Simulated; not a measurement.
CH3F3OSn (SMILES FC[OH+][Sn-]([F])[F])

Input

```
crystal:
  periodic: [false, false, false]
  atoms:
    - {symbol: C, position_ang: [1.845821, -0.589954, 2.347244]}
    - {symbol: F, position_ang: [2.381249, -1.272791, 3.385479]}
    - {symbol: F, position_ang: [0.111281, 1.095865, 0.705241]}
    - {symbol: F, position_ang: [1.552731, 2.878189, 2.516657]}
    - {symbol: O, position_ang: [2.552168, 0.601603, 2.161195]}
    - {symbol: Sn, position_ang: [1.704651, 2.253610, 0.615908]}
    - {symbol: H, position_ang: [1.958237, -1.179208, 1.424906]}
    - {symbol: H, position_ang: [0.783029, -0.388417, 2.550361]}
    - {symbol: H, position_ang: [2.287492, 1.262159, 2.841240]}
basis:
  gaussian:
    orbitals: def2-SVPD
hamiltonian:
  xc: {name: PBE0}
output: {forces: true, orbitals: {seedname: orbitals}}
```

Command:

```sh
dft run input.yaml --threads 2 --pin off --max-ram 4350MiB --events-out events.jsonl --progress --plain --runs-dir runs
```

Geometry: PBE0-D3(BJ)/def2-SVP; core potentials replace the inner electrons of Sn.

All numbers below come from isolated molecule in a Gaussian basis; Kohn-Sham density functional theory, functional PBE0.

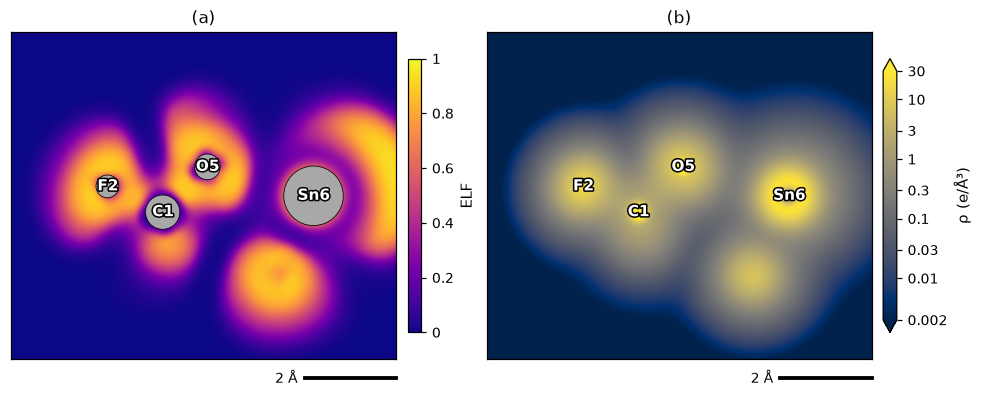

Figure 1. (a) electron localisation function; (b) electron density on the plane of atoms C1, O5 and Sn6. Grey discs cover the atomic cores in the ELF map.

**What does the map show?**

- Atoms in the plane: C, F, O and Sn.
- C–F (1.35 Å): the density is about 2.2 e/Å³ at the midpoint, with its minimum of 1.7 e/Å³ about 0.5 Å from C; the ELF peaks at about 0.85 between the atoms: a shared but strongly polarised pair.
- C–O (1.40 Å): ρ at the midpoint is about 2.1 e/Å³, with its minimum of 1.8 e/Å³ about 0.5 Å from C; the ELF peaks at about 0.90 between the atoms: a shared but strongly polarised pair.
- Sn–O (2.42 Å): ρ at the midpoint is about 0.28 e/Å³; the ELF is about 0.10 at the midpoint.
- The ELF also peaks beside F3, F2 and O5, away from the bonds: lone-pair regions.

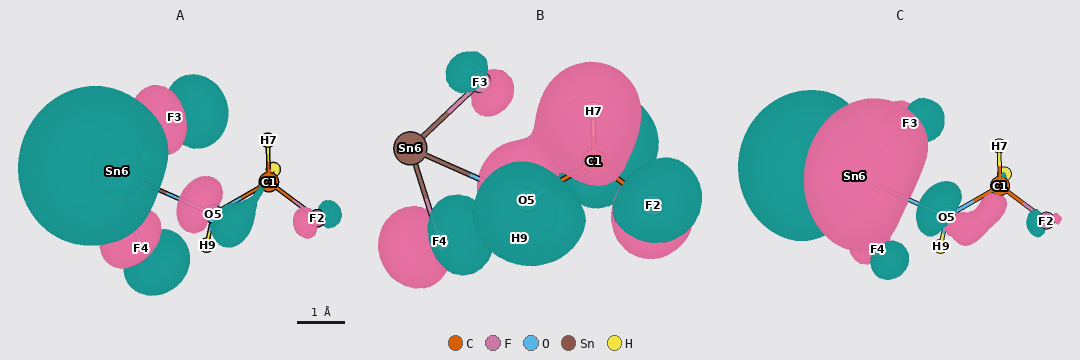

Figure 2. Three frontier orbitals at ±0.08 Å⁻³ᐟ² (teal and pink are the two phases), in no order.

**Which picture is the HOMO−1, the HOMO and the LUMO?**

B is the HOMO−1 (−9.87 eV). It lies mainly on O5 (about 25 %), C1 (about 20 %), F2 (about 20 %), H8 (about 10 %), F4 (about 10 %) and H7 (about 5 %). A is the HOMO (−8.58 eV). By Hirshfeld shares it lies mainly on Sn6 (about 65 %), F3 (about 15 %) and F4 (about 15 %). C is the LUMO (−1.99 eV). It lies mainly on Sn6 (about 85 %).

**What is the HOMO–LUMO gap?**

6.59 eV between the orbital energies.

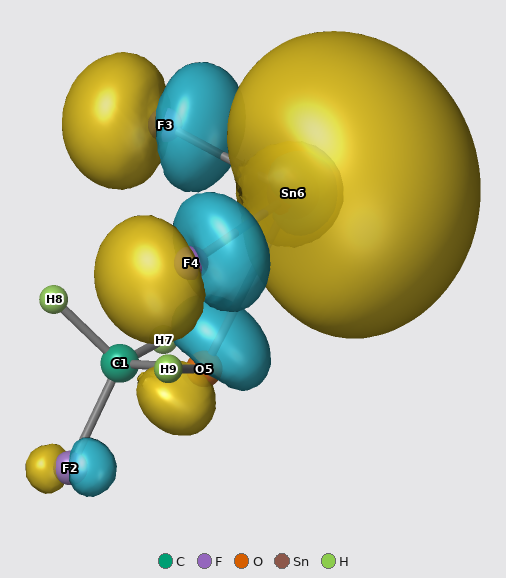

Figure 3. The HOMO at ±0.08 Å⁻³ᐟ² (yellow and cyan are the two phases), seen at an oblique angle.

**Where does this orbital lie, and at what energy?**

By Hirshfeld shares it lies mainly on Sn6 (about 65 %), F3 (about 15 %) and F4 (about 15 %). Its energy is −8.58 eV.

Cost: the run behind this (9 atoms in its input) took 6 s of wall time on 2 threads of Arm Neoverse V2. The host was shared, so the time is rough. The program was a development build.
